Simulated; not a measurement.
**CH₂OSSi (SMILES O=C1[SiH2]S1): density, localisation and related maps**

Input file:

```
crystal:
  periodic: [false, false, false]
  atoms:
    - {symbol: O, position_ang: [-0.653718, -2.076138, 0.526375]}
    - {symbol: C, position_ang: [-0.414980, -0.991275, 0.144409]}
    - {symbol: Si, position_ang: [0.502169, 0.625592, 0.033490]}
    - {symbol: S, position_ang: [-1.407414, 0.149652, -0.921956]}
    - {symbol: H, position_ang: [1.697070, 0.689362, -0.915078]}
    - {symbol: H, position_ang: [0.312621, 1.693911, 1.118769]}
basis:
  gaussian: {orbitals: def2-TZVPP}
hamiltonian: {xc: pbe0, dispersion: d4}
output: {forces: true, orbitals: {seedname: orbitals}}
```

Run with:

```sh
dft run in.yaml --threads 2 --pin off --events-out ev --progress --plain --max-ram 3481MiB
```

Geometry: a frame of the PBE0-D4/def2-SVP trajectory; not at a stationary point (largest force 1.0 eV/Å).

Theory: RKS PBE0-D4/def2-TZVPP.

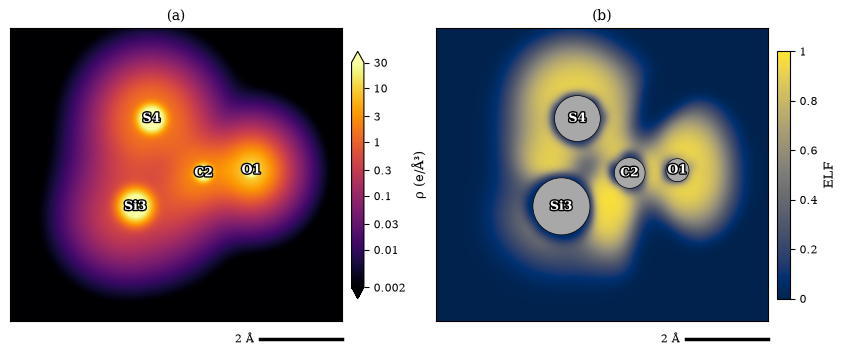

Figure 1. (a) electron density; (b) electron localisation function on the plane of atoms C2, Si3 and S4. Grey discs cover the atomic cores in the ELF map.

Read the bonding off the picture.

The plane passes through O, C, Si and S nuclei.
C–O (1.17 Å): ρ at the midpoint is about 3.7 e/Å³; the ELF peaks at about 0.85 between the atoms; a short, multiple covalent bond.
C–S (1.85 Å): ρ is about 1.1 e/Å³ halfway; the ELF peaks at about 0.85 between the atoms (localised, covalent bonding).
C–Si (1.86 Å): the density is about 0.9 e/Å³ at the midpoint; the ELF peaks at about 0.90 between the atoms: localised, covalent bonding.
Si–S (2.19 Å): ρ is about 0.71 e/Å³ halfway, with its minimum of 0.58 e/Å³ about 0.8 Å from Si; the ELF peaks at about 0.75 between the atoms (a covalent bond).
The ELF also peaks beside O1 and S4, away from the bonds: lone-pair regions.

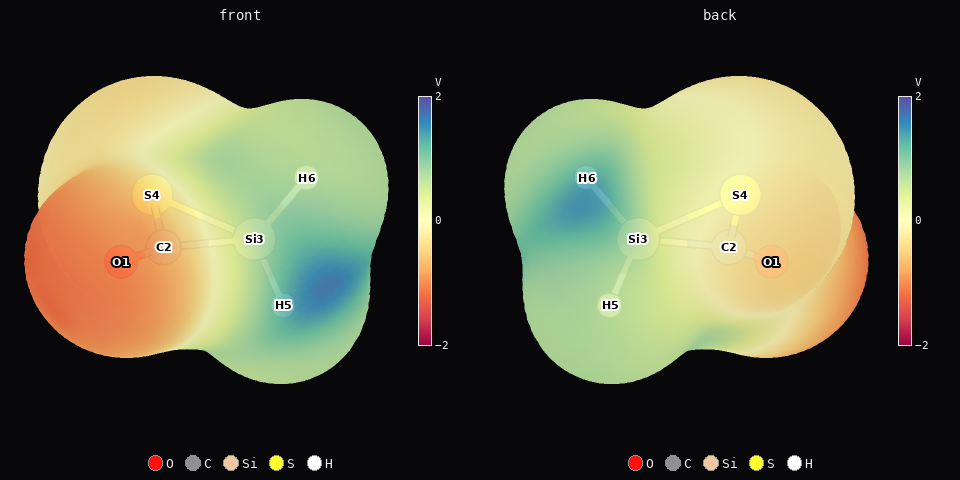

Figure 2. The molecular electrostatic potential painted on the density surface at 0.001 e/bohr³, seen from the front and from behind; the colour scale runs from red (negative) to blue (positive).

Where is the surface potential most negative and most positive?

The most negative region (about −1.2 V) lies over O1, the most positive (about +1.7 V) over Si3. O1 is a likely acceptor of a hydrogen bond.

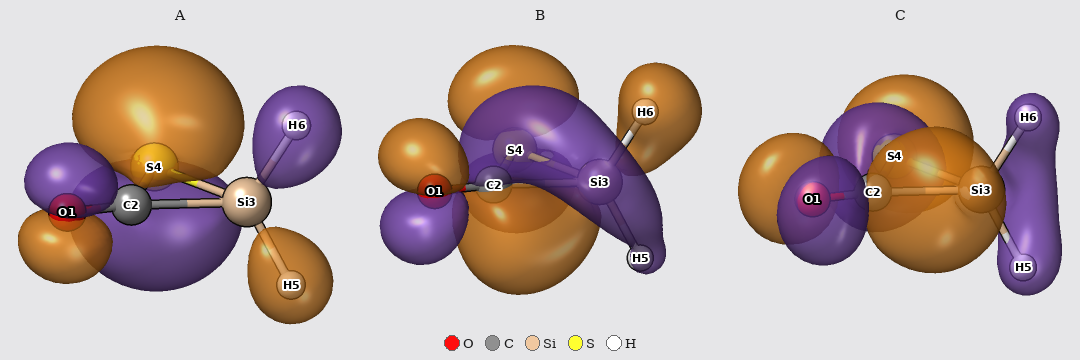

Figure 3. Three frontier orbitals at ±0.08 Å⁻³ᐟ² (orange and purple are the two phases), in no order.

Order the three orbitals by energy and name them.

A is the HOMO−1 (−7.89 eV). By Hirshfeld shares it lies mainly on S4 (about 70 %) and O1 (about 10 %); largely a lone pair of S4. C is the HOMO (−7.09 eV). It lies mainly on O1 (about 35 %), S4 (about 30 %), C2 (about 15 %) and Si3 (about 15 %). B is the LUMO (−1.68 eV). Its weight (Hirshfeld) is mainly on C2 (about 30 %), Si3 (about 20 %), O1 (about 20 %) and S4 (about 20 %).

What is the HOMO–LUMO gap?

5.41 eV between the orbital energies.

The run behind this (6 atoms in its input) took 6.5 s (wall time) on 2 threads of Intel Xeon at 2.5 GHz. The host was shared, and the program was a development build.
